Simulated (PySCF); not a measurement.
**What a change does: NMR shielding calculation on C2H6FNSi**

System: C2H6FNSi, SMILES C=C(F)[SiH2]N.
Method of run A: GIAO PBE0/STO-3G NMR shielding, non-relativistic, gas phase (PySCF 2.14.0).

The geometry comes from this level: PBE0-D3(BJ)/def2-SVP. Text and figures count atoms from 1; the logs count them from 0 in places.

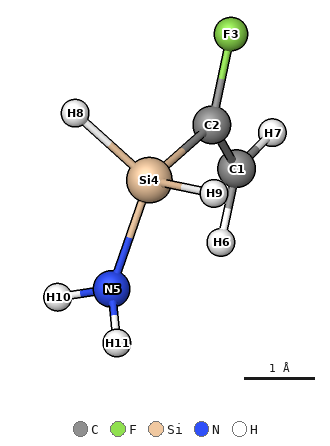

Figure 1. The structure (ball-and-stick view, seen at a tilt; atoms are numbered from 1 in the order of the input).

Input, run A:
```
{"job": {"kind": "nmr", "xc": "PBE0", "basis": "STO-3G", "pop": true}, "charge": 0, "multiplicity": 1}
C     -1.730532    -0.476585    -0.382693
C     -0.951732     0.603576    -0.421710
F     -1.467956     1.798973    -0.766364
Si     0.893027     0.630541    -0.020569
N      1.324237    -0.884214     0.687720
H     -1.283515    -1.434316    -0.110891
H     -2.796979    -0.427343    -0.620414
H      1.121145     1.838769     0.834409
H      1.699927     0.775945    -1.268009
H      1.048491    -1.125758     1.632111
H      2.193442    -1.333754     0.428135
```

The first line tells a small driver script what to run in PySCF; the rest is the geometry in Å.

Launched with:
```bash
OMP_NUM_THREADS=1 python <driver script> task.json out
```

Hardware: 1 CPU thread, shared host.

Output (run A):
```
coarse grid: 9664 points
cycle   1  E = -517.0018641586  dE =  3.832e-01  |g| = 5.137e-01  |ddm| = 4.094e+00
cycle   2  E = -517.0068380992  dE = -4.974e-03  |g| = 5.328e-01  |ddm| = 1.398e+00
cycle   3  E = -517.0907272711  dE = -8.389e-02  |g| = 6.573e-02  |ddm| = 7.316e-01
cycle   4  E = -517.0918497568  dE = -1.122e-03  |g| = 3.112e-02  |ddm| = 1.201e-01
cycle   5  E = -517.0921353107  dE = -2.856e-04  |g| = 7.475e-03  |ddm| = 4.637e-02
cycle   6  E = -517.0921534636  dE = -1.815e-05  |g| = 1.990e-03  |ddm| = 1.339e-02
cycle   7  E = -517.0921549284  dE = -1.465e-06  |g| = 2.297e-04  |ddm| = 3.277e-03
final grid: 89176 points
cycle   8  E = -517.0582353915  dE = -5.913e-06  |g| = 3.933e-03  |ddm| = 1.255e-02
cycle   9  E = -517.0582357058  dE = -3.144e-07  |g| = 3.810e-03  |ddm| = 1.047e-02
cycle  10  E = -517.0582403064  dE = -4.601e-06  |g| = 3.132e-04  |ddm| = 5.364e-03
cycle  11  E = -517.0582403415  dE = -3.504e-08  |g| = 1.205e-04  |ddm| = 6.218e-04
cycle  12  E = -517.0582403458  dE = -4.309e-09  |g| = 2.531e-05  |ddm| = 1.625e-04
cycle  13  E = -517.0582403460  dE = -1.830e-10  |g| = 8.766e-06  |ddm| = 4.277e-05
converged SCF energy = -517.0582403460

GIAO shielding tensors (ppm)
atom      isotropic    diamagn.    paramagn.     s11        s22        s33       span
  0 C      137.197     254.958    -117.761     36.305    160.157    215.129    178.824
  1 C      100.066     258.662    -158.597     33.821    105.790    160.586    126.765
  2 F      305.358     453.142    -147.784    194.934    214.277    506.863    311.929
  3 Si     564.996     868.608    -303.612    527.546    548.571    618.870     91.323
  4 N      338.895     313.166      25.729    299.144    306.988    410.554    111.410
  5 H       27.366      32.462      -5.095     24.521     25.157     32.420      7.899
  6 H       27.611      30.029      -2.417     23.982     25.930     32.922      8.940
  7 H       30.131      31.013      -0.882     25.735     27.939     36.720     10.985
  8 H       30.170      31.275      -1.105     26.205     27.769     36.537     10.333
  9 H       34.332      31.511       2.821     25.129     30.748     47.119     21.990
 10 H       34.150      30.904       3.246     24.498     30.151     47.801     23.303
```

Run B used a changed input.

The two runs side by side:

| quantity | run A | run B |
| --- | --- | --- |
| outcome | converged | converged |
| total energy (hartree) | −517.058240 | −523.402755 |
| HOMO (eV) | −3.77 | −7.20 |
| LUMO (eV) | 4.07 | 0.28 |
| dipole moment (D) | 1.74 | 2.82 |
| shielding of C1 (ppm) | 137.2 | 90.5 |
| shielding of C2 (ppm) | 100.1 | 32.6 |
| shielding of F3 (ppm) | 305.4 | 281.9 |
| shielding of Si4 (ppm) | 565.0 | 468.9 |
| shielding of N5 (ppm) | 338.9 | 274.2 |
| shielding of H8 (ppm) | 30.1 | 27.6 |
| shielding of H9 (ppm) | 30.2 | 27.8 |
| SCF iterations | 13 | 14 |
| basis functions | 35 | 61 |
| wall time (shared host) | 4.7 s | 9.2 s |

Which change of the input explains these differences?

The change (lines with − go, lines with + come):
```diff
-"basis": "STO-3G"
+"basis": "6-31G"
```

The total energy of run B is 3981.2 kcal/mol lower, which measures the change of settings and not a stability. The HOMO goes from −3.77 to −7.20 eV. The LUMO goes from 4.07 to 0.28 eV. The dipole moment goes from 1.74 to 2.82 D. Of all shieldings, the largest change is that of Si4, by −96.1 ppm. The SCF takes 14 iterations against 13. The basis functions go from 35 to 61.

Output (run B):
```
coarse grid: 9664 points
cycle   1  E = -523.3696332789  dE =  4.842e-01  |g| = 5.752e-01  |ddm| = 3.042e+00
cycle   2  E = -523.3085102946  dE =  6.112e-02  |g| = 7.982e-01  |ddm| = 1.122e+00
cycle   3  E = -523.4382554625  dE = -1.297e-01  |g| = 6.626e-02  |ddm| = 6.776e-01
cycle   4  E = -523.4393311767  dE = -1.076e-03  |g| = 3.071e-02  |ddm| = 1.071e-01
cycle   5  E = -523.4395439848  dE = -2.128e-04  |g| = 1.095e-02  |ddm| = 3.480e-02
cycle   6  E = -523.4395739272  dE = -2.994e-05  |g| = 1.485e-03  |ddm| = 1.185e-02
cycle   7  E = -523.4395745955  dE = -6.683e-07  |g| = 3.253e-04  |ddm| = 2.295e-03
final grid: 89176 points
cycle   8  E = -523.4027399292  dE = -7.826e-06  |g| = 8.215e-03  |ddm| = 1.431e-02
cycle   9  E = -523.4027254867  dE =  1.444e-05  |g| = 1.189e-02  |ddm| = 1.711e-02
cycle  10  E = -523.4027549305  dE = -2.944e-05  |g| = 9.368e-04  |ddm| = 1.044e-02
cycle  11  E = -523.4027551313  dE = -2.008e-07  |g| = 2.007e-04  |ddm| = 1.117e-03
cycle  12  E = -523.4027551402  dE = -8.885e-09  |g| = 8.231e-05  |ddm| = 2.353e-04
cycle  13  E = -523.4027551420  dE = -1.802e-09  |g| = 1.265e-05  |ddm| = 9.272e-05
cycle  14  E = -523.4027551421  dE = -4.707e-11  |g| = 4.489e-06  |ddm| = 2.364e-05
converged SCF energy = -523.4027551421

GIAO shielding tensors (ppm)
atom      isotropic    diamagn.    paramagn.     s11        s22        s33       span
  0 C       90.528     258.436    -167.908    -23.011    116.627    177.968    200.979
  1 C       32.625     256.384    -223.759    -61.209     67.917     91.167    152.376
  2 F      281.903     470.604    -188.701    150.099    267.711    427.899    277.800
  3 Si     468.873     880.578    -411.705    425.904    461.191    519.523     93.619
  4 N      274.165     322.469     -48.304    245.268    269.387    307.840     62.572
  5 H       26.649      31.489      -4.841     24.135     24.540     31.271      7.137
  6 H       26.876      29.378      -2.502     23.043     26.346     31.237      8.194
  7 H       27.645      28.790      -1.145     23.350     26.146     33.439     10.089
  8 H       27.822      29.123      -1.301     24.335     25.924     33.209      8.874
  9 H       33.353      30.967       2.385     25.330     29.003     45.725     20.394
 10 H       33.022      30.454       2.568     24.891     27.932     46.243     21.352
```

Hardware for the timed runs behind this: one thread of Arm Neoverse N1. The machines were shared with other jobs.
